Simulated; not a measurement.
# AlClH2: the cost of one run

Program: an electronic-structure code. Level of theory: RKS r2SCANh-D4/cc-pVDZ. These are calculated values, not measurements.

**1. The structure to begin with**

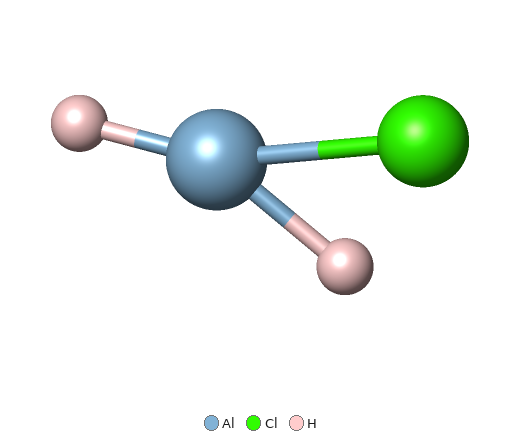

The starting structure, seen from a chosen angle (aluminium light blue, chlorine green, hydrogen pink).

Coordinates:

```xyz
4

Al    0.0000    0.0000    0.0000
Cl    1.5382    0.0000    1.8812
H     1.7598    0.0000    0.0230
H    -1.3510    0.0000   -0.7800
```

**2. Pulling towards end A**

Springs on the bonds that form and break draw the guess towards this end; the thresholds are loose.

Contents of input.yaml:

```yaml
crystal:
  periodic: [false, false, false]
  atoms:
    - { symbol: Al, position_ang: [0.0, 0.0, 0.0] }
    - { symbol: Cl, position_ang: [1.5382, 0.0, 1.8812] }
    - { symbol: H, position_ang: [1.7598, 0.0, 0.023] }
    - { symbol: H, position_ang: [-1.351, 0.0, -0.78] }
basis:
  gaussian: { orbitals: cc-pVDZ }
hamiltonian:
  xc: r2scanh
  dispersion: d4
relax:
  f_tol: 0.15
  max_steps: 25
  restrain:
    - { distance: [1, 2], at: 2.57, k: 30.0 }
    - { distance: [0, 1], at: 2.23, k: 30.0 }
    - { distance: [0, 2], at: 1.56, k: 30.0 }
```

On the command line:

```sh
$ dft run input.yaml --threads 1 --pin off --max-ram 2048MiB --backend cpu --events-out ev --progress --plain --runs-dir out
```

Q: Estimate wall time and peak memory on 1 thread of Intel Xeon 6975P-C (Granite Rapids), shared host.

About 5.5 s, with a peak of 0.13 GiB.
